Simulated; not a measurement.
# Band structure of WSi₂N₄ monolayer

WSi₂N₄ monolayer; a = 2.890 Å in the plane. The plot shows bands calculated with the PBE functional (a plane-wave cutoff of 420 eV and 18 × 18 × 1 k-points). Zero is the top of the valence band.

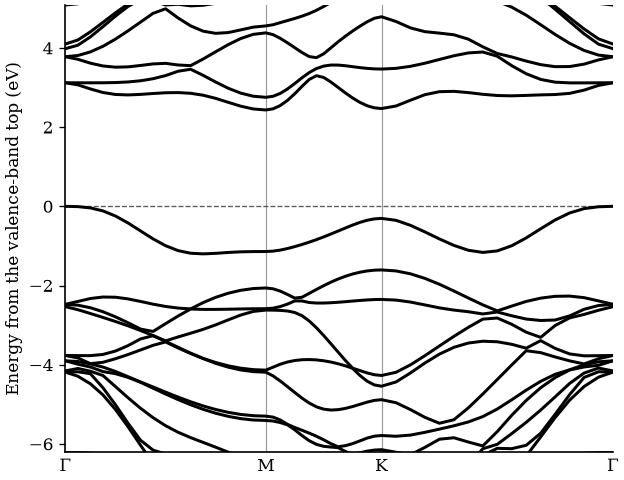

Along this path the valence-band top lies at Γ and the conduction-band bottom at M. The gap between them is 2.43 eV and indirect; the smallest vertical gap is 2.77 eV, at K. The uppermost valence band stands alone and spans 1.2 eV. PBE as a rule gives too small a gap, so the measured one is probably larger. Spin–orbit coupling is left out.

| point | highest filled (eV) | lowest empty (eV) | difference (eV) |
| --- | --- | --- | --- |
| Γ | 0.00 | 3.12 | 3.12 |
| M | −1.14 | 2.43 | 3.57 |
| K | −0.31 | 2.47 | 2.77 |

Measured cost: 23 s on 2 threads of Arm Neoverse V2, shared host (SCF, bands and DOS, PBE-D3(BJ), Si2WN4, 7 atoms, k-mesh 18×18×1, cutoff 420 eV).
